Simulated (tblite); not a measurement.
```xyz
15
charge 0, multiplicity 1
O     0.7461   -2.1735    0.1491
C     1.7573   -1.5187    0.2005
O     1.8805   -0.2220    0.1182
C     0.8268    0.6319   -0.0961
C     0.9665    1.9596   -0.4099
N    -0.2653    2.5057   -0.5544
C    -1.1030    1.5362   -0.3310
N    -0.5107    0.3472   -0.0420
Si   -1.4323   -1.1386    0.3087
H     2.7531   -1.9693    0.3321
H     1.8636    2.5296   -0.5343
H    -2.1668    1.6408   -0.3639
H    -1.0814   -1.6062    1.6417
H    -1.4647   -1.9721   -0.8812
H    -2.7741   -0.5425    0.4406
```

What structure does this define?

It has 15 atoms: 4 carbon, 6 hydrogen, 2 nitrogen, 2 oxygen and 1 silicon (C4H6N2O2Si). As SMILES it reads `O=COc1cncn1[SiH3]`. Independent rings (smallest set): 1 of 5 members, 1 of them aromatic. Among its groups: ester, Si–H bond, Si–N bond. The point group is C1. Coordination, clear cases only: 4 C trigonal planar; 1 O bent; 1 N bent; 1 N trigonal planar.

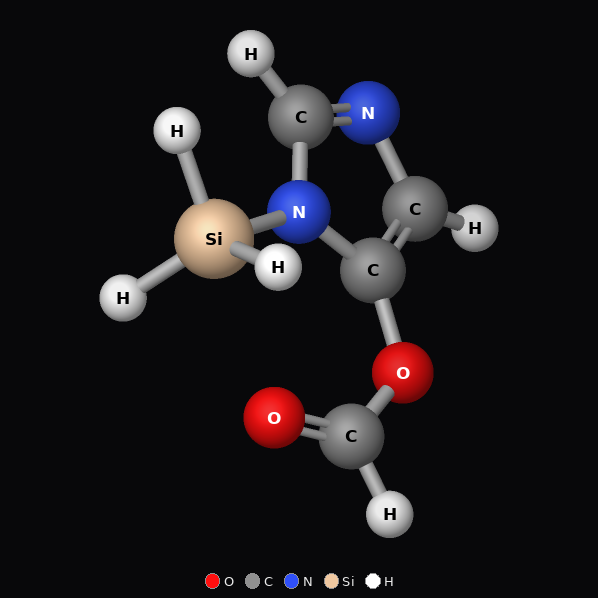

The picture comes from a calculation with tblite.

The GFN2-xTB harmonic vibrations run behind this (15 atoms in its input) took 0.9 s (wall time) on one thread of Arm Neoverse N1, with a peak memory of 0.18 GiB. The host was shared with other jobs, which can slow a run.
